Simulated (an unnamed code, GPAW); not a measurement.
# STM contrast on La/Ag(100), part 2 of 3

Wanted: filled- and empty-state images of La/Ag(100), with its work function.

GPAW 26.7.0 and the unnamed code; unnamed-code plane waves; slab in vacuum with a dipole correction, relaxation; PAW set soft_1 (the session's first sound run).

So far: The structure; Relaxing the atoms.

## 2. Relaxing the atoms (continued)

The electrostatic potential energy of an electron (with the applied field's), less the Fermi level, planar mean oscillates, so the rows of the table below give means over windows of 2 Å about each position, cut where the curve ends. Its maxima inside the range that stand out by 2 % of the span (Å: eV): 2.0: 4.24, 9.0: -0.968, 11.0: -0.947, 13.2: -0.513, 15.6: 0.0156. Its minima: 8.0: -8.14, 10.0: -8.33, 12.2: -8.28, 14.2: -7.69, 16.8: -2.57.

Table of electrostatic potential energy of an electron (with the applied field's), less the Fermi level, planar mean by z; means over each step:

| z (Å) | electrostatic potential energy of an electron (with the applied field's), less the Fermi level, planar mean (eV) |
| --- | --- |
| 0 | 3.91 |
| 2 | 4.24 |
| 4 | 4.23 |
| 6 | 3.65 |
| 8 | -5.36 |
| 10 | -5.74 |
| 12 | -5.67 |
| 14 | -4.62 |
| 16 | -1.76 |
| 18 | 0.729 |
| 20 | 2.20 |
| 22 | 2.26 |
| 24 | 2.26 |

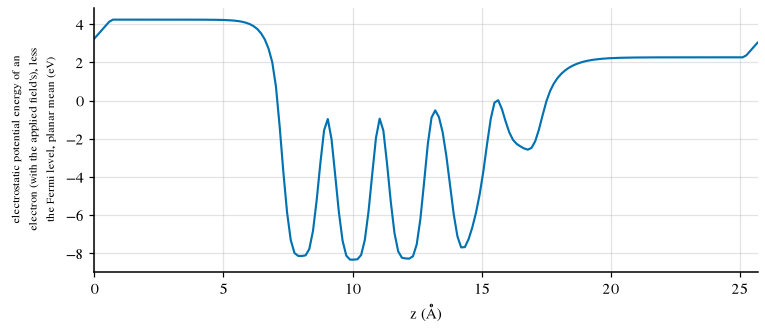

Electrostatic potential energy of an electron (with the applied field's), less the Fermi level, planar mean, plotted against z.

The valence density, planar mean oscillates, so the rows of the table below give means over windows of 2.01 Å about each position, cut where the curve ends. Its maxima inside the range that stand out by 2 % of the span (Å: e/Å³): 8.0: 2.30, 10.0: 2.32, 12.1: 2.31, 14.5: 1.83, 16.5: 0.197. Its minima: 9.0: 0.264, 11.0: 0.266, 13.1: 0.254, 15.8: 0.146.

Table of valence density, planar mean by z; means over each step:

| z (Å) | valence density, planar mean (e/Å³) |
| --- | --- |
| 3.01 | 1.1e-5 |
| 5.02 | 0.00169 |
| 7.03 | 0.609 |
| 9.04 | 1.09 |
| 11.05 | 1.09 |
| 13.06 | 0.928 |
| 15.07 | 0.841 |
| 17.08 | 0.120 |
| 19.09 | 0.00354 |
| 21.10 | 1.6e-4 |

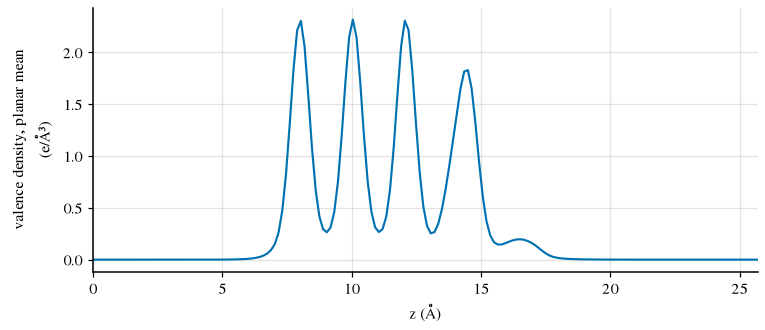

Valence density, planar mean against z.

The relaxation lowered the energy of the cell by 1.53 eV.

## 3. The slab's potential

The work function is the vacuum plateau of the electrostatic potential less the Fermi level; a dipole layer lets the two faces have plateaus of their own.

This step: GPAW, PAW setups; slab in vacuum (GPAW 26.7.0).

The input, run.py:

```python
import json
import numpy as np
from ase import Atoms
from ase.dft.stm import STM
from gpaw import GPAW, PW

slab = Atoms(
    ['Ag', 'Ag', 'Ag', 'Ag', 'Ag', 'Ag', 'Ag', 'Ag', 'Ag', 'Ag', 'Ag', 'Ag', 'Ag', 'Ag', 'Ag', 'Ag', 'La'],
    positions=[
        [1.44603, 1.44603, 8.00000],
        [0.00000, 0.00000, 10.04500],
        [1.44603, 1.44603, 12.09000],
        [-0.00000, 0.00000, 13.87940],
        [1.44603, 4.33810, 8.00000],
        [0.00000, 2.89207, 10.04500],
        [1.44603, 4.33810, 12.09000],
        [0.00000, 2.89207, 14.56239],
        [4.33810, 1.44603, 8.00000],
        [2.89207, 0.00000, 10.04500],
        [4.33810, 1.44603, 12.09000],
        [2.89207, 0.00000, 14.56239],
        [4.33810, 4.33810, 8.00000],
        [2.89207, 2.89207, 10.04500],
        [4.33810, 4.33810, 12.09000],
        [2.89207, 2.89207, 14.34885],
        [0.00000, 0.00000, 16.55084]],
    cell=[[5.78413, 0.0, 0.0], [0.0, 5.78413, 0.0], [0.0, 0.0, 25.831]],
    pbc=[True, True, False])

slab.calc = GPAW(mode=PW(400), xc='PBE', kpts={'size': (6, 6, 1), 'gamma': True},
                 occupations={'name': 'fermi-dirac', 'width': 0.1}, nbands='160%',
                 convergence={'density': 1e-05}, maxiter=200,
                 poissonsolver={'dipolelayer': 'xy'},
                 symmetry={'tolerance': 1e-3}, txt='slab.txt')
result = {}
energy = slab.get_potential_energy()
fermi = slab.calc.get_fermi_level()
v = slab.calc.get_electrostatic_potential().mean((0, 1)) - fermi
n = slab.calc.get_pseudo_density().mean((0, 1))
L = slab.cell[2, 2]
z = np.arange(len(v)) * L / len(v)
low, high = slab.positions[:, 2].min(), slab.positions[:, 2].max()
below, above = np.interp([low - 5.8, high + 5.8], z, v)
slopes = [np.interp(x, z, np.gradient(v, z)) for x in (low - 5.8, high + 5.8)]
eps = np.array([[slab.calc.get_eigenvalues(k, s) for k in range(len(slab.calc.get_ibz_k_points()))]
                for s in range(slab.calc.get_number_of_spins())]) - fermi
top, bottom = eps[eps < 0].max(), eps[eps > 0].min()
dipole = slab.get_dipole_moment()[2]
print(f'energy {energy:.4f} eV, Fermi level {fermi:.4f} eV, dipole {dipole:.5f} e A')
print(f'potential 5.8 A off the faces, from the Fermi level: lower {below:.4f} eV, upper {above:.4f} eV')
print(f'slope of the potential there: lower {slopes[0]:.5f}, upper {slopes[1]:.5f} eV/A')
print(f'nearest levels on the mesh: {top:.4f} and {bottom:.4f} eV')
print('magnetic moment', round(slab.get_magnetic_moment(), 3))
result.update(energy=energy, fermi=fermi, dipole=dipole, below=below, above=above, slopes=slopes, edges=[top, bottom],
              z=z.tolist(), v=v.tolist(), n=n.tolist(), positions=slab.positions.tolist(),
              forces=slab.get_forces(apply_constraint=False).tolist(), moments=slab.get_magnetic_moments().tolist())

# Images need the states of the whole zone, up to time reversal
slab.calc = slab.calc.fixed_density(symmetry={'point_group': False}, txt='states.txt', nbands='220%',
                                    convergence={'bands': 'CBM+0.8'})
stm = STM(slab)
result['stm'] = []
for bias in [-0.5, 0.5]:
    height = high + 3.0
    current = stm.get_averaged_current(bias, height)
    x, y, h = stm.scan(bias, current)
    i, f = divmod(height / L * stm.ldos.shape[2], 1)
    I = abs((1 - f) * stm.ldos[:, :, int(i)] + f * stm.ldos[:, :, int(i) + 1])
    print(f'bias {bias} V: mean current at 3.0 A {current:.4e}, corrugation {np.ptp(h):.4f} A')
    result['stm'].append(dict(bias=bias, current=current, h=(h - high).tolist(), I=I.tolist()))
json.dump(result, open('result.json', 'w'))
```

Command:

```console
> OMP_NUM_THREADS=1 OPENBLAS_NUM_THREADS=1 python run.py
```

Numbers of over 12 decimals in the logs are rounded to 6 here.

Log:

```text
energy -45.4351 eV, Fermi level 1.0327 eV, dipole 0.36571 e A
potential 5.8 A off the faces, from the Fermi level: lower 4.2458 eV, upper 2.2684 eV
slope of the potential there: lower -0.00008, upper 0.00168 eV/A
nearest levels on the mesh: -0.0687 and 0.0057 eV
magnetic moment 0.0
bias -0.5 V: mean current at 3.0 A 2.1206e-04, corrugation 1.1404 A
bias 0.5 V: mean current at 3.0 A 1.2607e-03, corrugation 2.3760 A
```

This step gave:

```yaml
dipole_along_the_normal: 0.3657 e·Å
levels_nearest_the_fermi_level_on_the_mesh: -0.06867, 0.005705 eV from the Fermi level
upper_work_function: 2.268 eV
lower_work_function: 4.246 eV
corrugation_minus_0p5: 1.140 Å
corrugation_0p5: 2.376 Å
```

The electrostatic potential energy of an electron (without an applied field's), less the Fermi level, planar mean oscillates, so the rows of the table below give means over windows of 2.26 Å about each position, cut where the curve ends. Its maxima inside the range that stand out by 2 % of the span (Å: eV): 1.6: 4.25, 9.0: -0.767, 11.1: -0.745, 13.1: -0.301, 15.6: 0.0913. Its minima: 8.0: -17.3, 10.0: -17.5, 12.1: -17.4, 14.4: -13.8, 16.6: -8.72.

Electrostatic potential energy of an electron (without an applied field's), less the Fermi level, planar mean against z; means over each step:

| z (Å) | electrostatic potential energy of an electron (without an applied field's), less the Fermi level, planar mean (eV) |
| --- | --- |
| 1.13 | 4.16 |
| 3.39 | 4.24 |
| 5.65 | 3.96 |
| 7.91 | -6.92 |
| 10.17 | -7.56 |
| 12.43 | -7.47 |
| 14.69 | -6.62 |
| 16.95 | -3.22 |
| 19.21 | 2.03 |
| 21.47 | 2.26 |
| 23.73 | 2.27 |

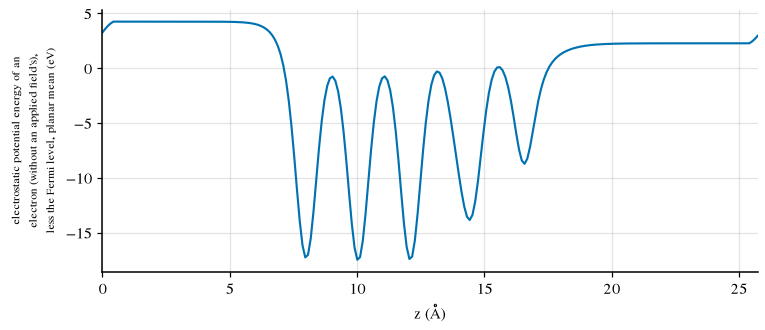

Electrostatic potential energy of an electron (without an applied field's), less the Fermi level, planar mean against z.

The pseudo valence density, planar mean oscillates, so the rows of the table below give means over windows of 2.15 Å about each position, cut where the curve ends. Its maxima inside the range that stand out by 2 % of the span (Å: e/Å³): 8.0: 2.22, 10.1: 2.18, 12.1: 2.22, 14.4: 1.72. Its minima: 9.0: 0.266, 11.0: 0.279, 13.1: 0.242.

Pseudo valence density, planar mean against z; means over each step:

| z (Å) | pseudo valence density, planar mean (e/Å³) |
| --- | --- |
| 3.22 | 2.1e-5 |
| 5.37 | 0.00480 |
| 7.52 | 0.867 |
| 9.67 | 0.970 |
| 11.82 | 0.962 |
| 13.97 | 0.907 |
| 16.12 | 0.198 |
| 18.27 | 0.0251 |
| 20.42 | 4.8e-4 |
| 22.57 | 1.6e-5 |

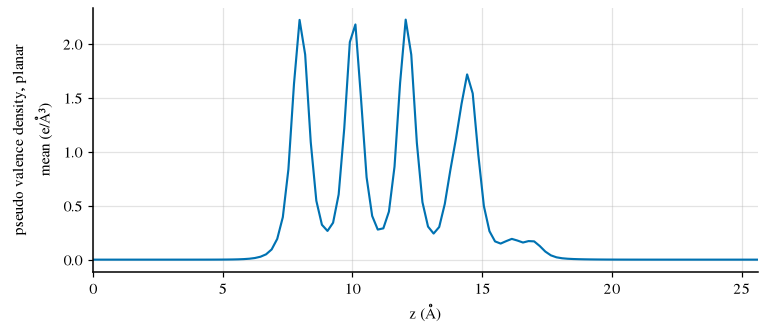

Pseudo valence density, planar mean, plotted against z.

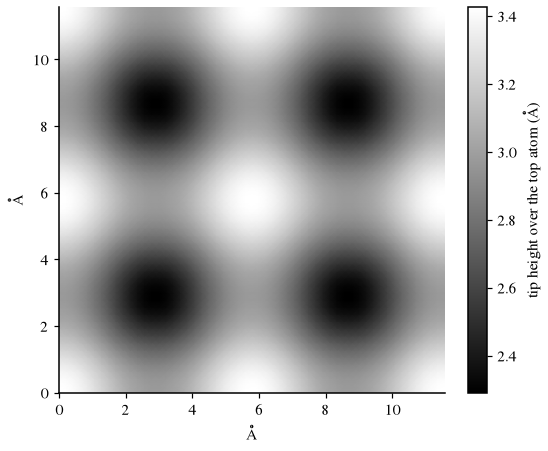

Tip height over the top atom over a1 and a2. Sample bias -0.5 V, constant current at the mean current 3.0 Å over the top atom. The cell is repeated, with its origin at the lower left corner.

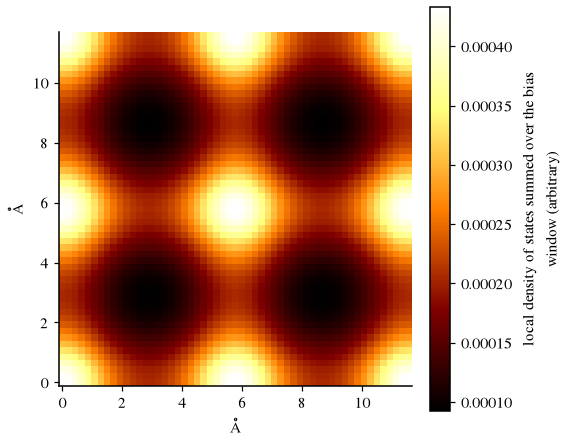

Local density of states summed over the bias window over a1 and a2. Sample bias -0.5 V, constant height 3.0 Å over the top atom. The cell is repeated, with its origin at the lower left corner.

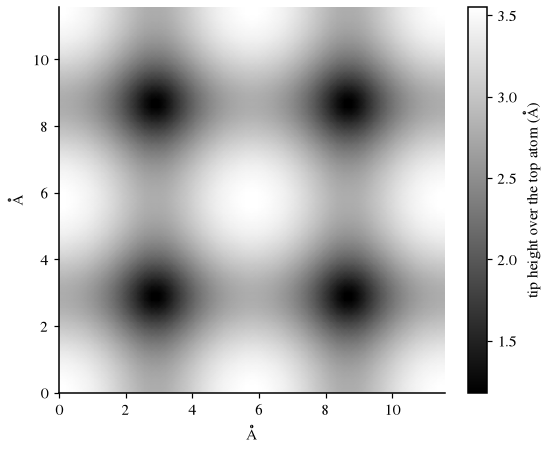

Tip height over the top atom over a1 and a2. Sample bias 0.5 V, constant current at the mean current 3.0 Å over the top atom. The cell is repeated, with its origin at the lower left corner.

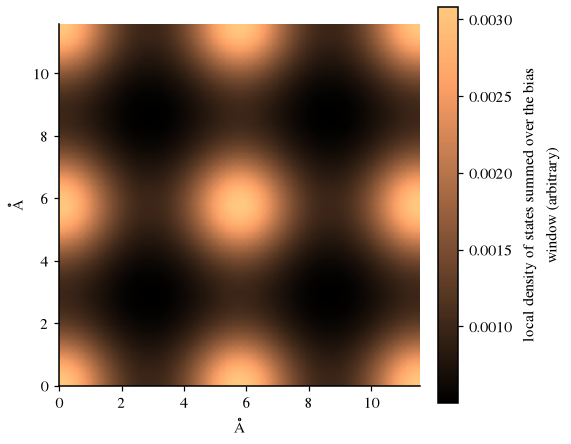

Local density of states summed over the bias window over a1 and a2. Sample bias 0.5 V, constant height 3.0 Å over the top atom. The cell is repeated, with its origin at the lower left corner.

Force by atom:

| atom | x (eV/Å) | y (eV/Å) | z (eV/Å) | size |
| --- | --- | --- | --- | --- |
| Ag1 | -0.014 | -0.014 | -0.103 | 0.105 |
| Ag2 | 0.000 | 0.000 | -0.092 | 0.092 |
| Ag3 | 0.337 | 0.337 | 0.198 | 0.516 |
| Ag4 | 0.000 | 0.000 | -0.065 | 0.065 |
| Ag5 | -0.014 | 0.014 | -0.103 | 0.105 |
| Ag6 | 0.000 | 0.000 | -0.106 | 0.106 |
| Ag7 | 0.337 | -0.337 | 0.198 | 0.516 |
| Ag8 | 0.000 | 0.000 | 0.003 | 0.003 |
| Ag9 | 0.014 | -0.014 | -0.103 | 0.105 |
| Ag10 | 0.000 | 0.000 | -0.106 | 0.106 |
| Ag11 | -0.337 | 0.337 | 0.198 | 0.516 |
| Ag12 | 0.000 | 0.000 | 0.003 | 0.003 |
| Ag13 | 0.014 | 0.014 | -0.103 | 0.105 |
| Ag14 | 0.000 | 0.000 | -0.036 | 0.036 |
| Ag15 | -0.337 | -0.337 | 0.198 | 0.516 |
| Ag16 | 0.000 | 0.000 | 0.005 | 0.005 |
| La17 | 0.000 | 0.000 | 0.026 | 0.026 |

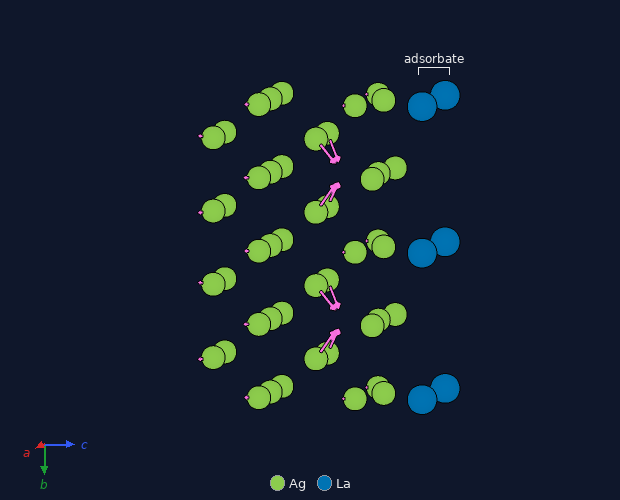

Force as arrows, the longest 0.516 eV/Å. 1×2×1 cells are drawn. Some periodic images of atoms are drawn too.

The potential is flat to 0.002 eV/Å where it is read, so the vacuum is wide enough. The geometry is the other program's minimum; here the largest force on a free atom is 0.065 eV/Å.

[end of part 2 of 3]

[Logs are printed without paths, hosts, clocks, repeated set-up lines and the standing remarks that a program may print on its own settings, such as how far it seeks lower states.]

[Hosts, paths, dates, database ids (printed as entryN), source tags and the programs' standing remarks are cut or masked in the printed files.]
